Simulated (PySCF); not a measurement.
```json
{"atom": "C", "x (Å)": "-2.8206", "y (Å)": "1.0695", "z (Å)": "0.2465"}
{"atom": "C", "x (Å)": "-2.5143", "y (Å)": "-0.3893", "z (Å)": "0.5432"}
{"atom": "P", "x (Å)": "-1.1280", "y (Å)": "-1.0551", "z (Å)": "-0.5051"}
{"atom": "C", "x (Å)": "-0.8627", "y (Å)": "-2.7052", "z (Å)": "0.2869"}
{"atom": "C", "x (Å)": "0.2343", "y (Å)": "-0.1573", "z (Å)": "0.1803"}
{"atom": "C", "x (Å)": "1.1913", "y (Å)": "0.5091", "z (Å)": "0.5604"}
{"atom": "P", "x (Å)": "2.5042", "y (Å)": "1.5688", "z (Å)": "1.0903"}
{"atom": "C", "x (Å)": "3.3706", "y (Å)": "1.7240", "z (Å)": "-0.5682"}
{"atom": "O", "x (Å)": "3.5649", "y (Å)": "0.5395", "z (Å)": "-1.2621"}
{"atom": "H", "x (Å)": "-3.6672", "y (Å)": "1.4255", "z (Å)": "0.8530"}
{"atom": "H", "x (Å)": "-3.0774", "y (Å)": "1.2197", "z (Å)": "-0.8136"}
{"atom": "H", "x (Å)": "-1.9540", "y (Å)": "1.7093", "z (Å)": "0.4748"}
{"atom": "H", "x (Å)": "-3.3859", "y (Å)": "-1.0261", "z (Å)": "0.3129"}
{"atom": "H", "x (Å)": "-2.2737", "y (Å)": "-0.5384", "z (Å)": "1.6087"}
{"atom": "H", "x (Å)": "0.0501", "y (Å)": "-3.1598", "z (Å)": "-0.1241"}
{"atom": "H", "x (Å)": "-0.7729", "y (Å)": "-2.6385", "z (Å)": "1.3812"}
{"atom": "H", "x (Å)": "-1.7135", "y (Å)": "-3.3536", "z (Å)": "0.0283"}
{"atom": "H", "x (Å)": "3.3364", "y (Å)": "0.5382", "z (Å)": "1.6258"}
{"atom": "H", "x (Å)": "2.7837", "y (Å)": "2.4742", "z (Å)": "-1.1373"}
{"atom": "H", "x (Å)": "4.3563", "y (Å)": "2.1751", "z (Å)": "-0.3663"}
{"atom": "H", "x (Å)": "2.7090", "y (Å)": "0.0926", "z (Å)": "-1.3154"}
```

Geometry: PBE0-D3(BJ)/def2-SVP.

All numbers below come from PySCF, PBE0/pcSseg-1, SCF density, gas phase, non-relativistic.

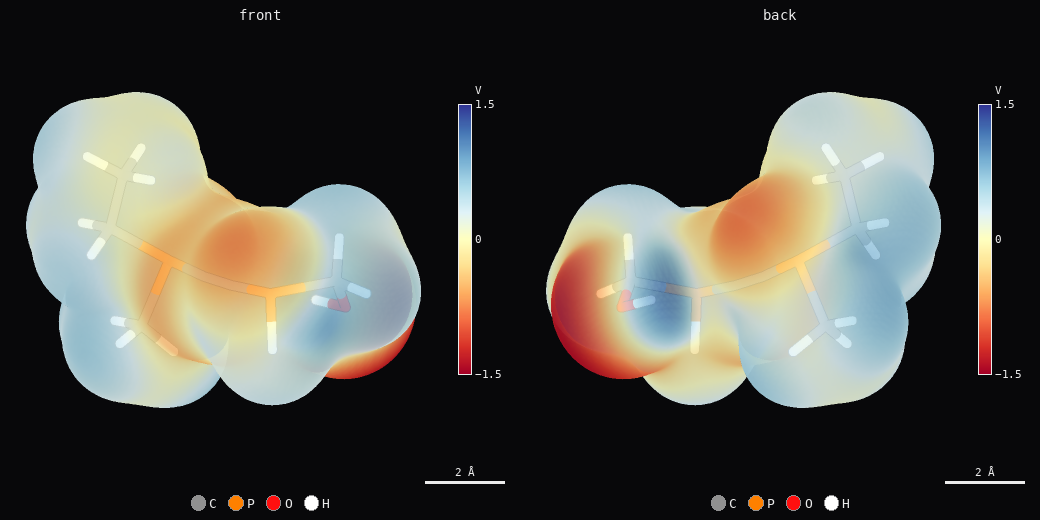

C6H12OP2 (SMILES CCP(C)C#CPCO). The molecular electrostatic potential painted on the density surface at 0.001 e/bohr³, seen from the front and from behind; red is negative and blue positive.

> Describe the electrostatic potential map.

The most negative region (about −1.4 V) lies over O9, the most positive (about +1.1 V) over H21. O9 is a likely acceptor of a hydrogen bond.

> What dipole moment does the calculation give?

Its dipole moment is 1.98 D.

The PBE0/pcSseg-1 NMR shielding run behind this (21 atoms in its input) needed 54 s (wall time) on one thread of Arm Neoverse V2, with a peak memory of 1.1 GiB. The host was shared with other jobs, which can slow a run.
